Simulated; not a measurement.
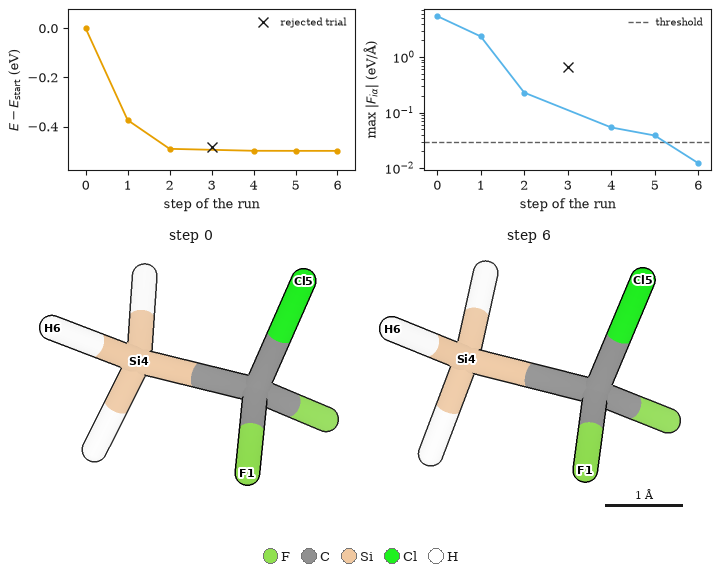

First and last geometry of a relaxation of CH3ClF2Si (coarse preliminary run), with the history of the run. The picture is a stick view, seen at a tilt.

The start comes from a force field.

The calculation used RKS PBE-D4/def2-SVP. (force threshold 0.03 eV/Å; at most 200 steps)

**Did the run converge, and what did it change?**

It converged. The atom that moves furthest after the best rigid fit is the Si atom (0.16 Å). By element the largest moves are Si 0.16 Å, H 0.08 Å, F 0.06 Å, C 0.04 Å, Cl 0.03 Å. Near-neighbour distances that change, for instance: C–Si 1.755 → 1.939 Å, C–F 1.406 → 1.357 Å, C–Cl 1.773 → 1.816 Å, H–Si 1.525 → 1.498 Å. Among the angles between lasting bonds that change: H–Si–H 103.7° → 111.6°, C–Si–H 115.7° → 107.8°, H–Si–H 103.9° → 110.9°. The energy falls by 0.499 eV in 5 accepted moves (6 points after the start). The largest force component goes from 5.5 to 0.012 eV/Å. The line search rejected the trial step at point 3 of the run, counted from 0.

The run behind this (8 atoms in its input) took 7.5 s of wall time on 4 threads of Arm Neoverse V1. The command was `dft run in.yaml --threads 4 --pin off --events-out ev --progress --plain --max-ram 10444MiB`. The host was shared, so the time is rough. The program was a development build.
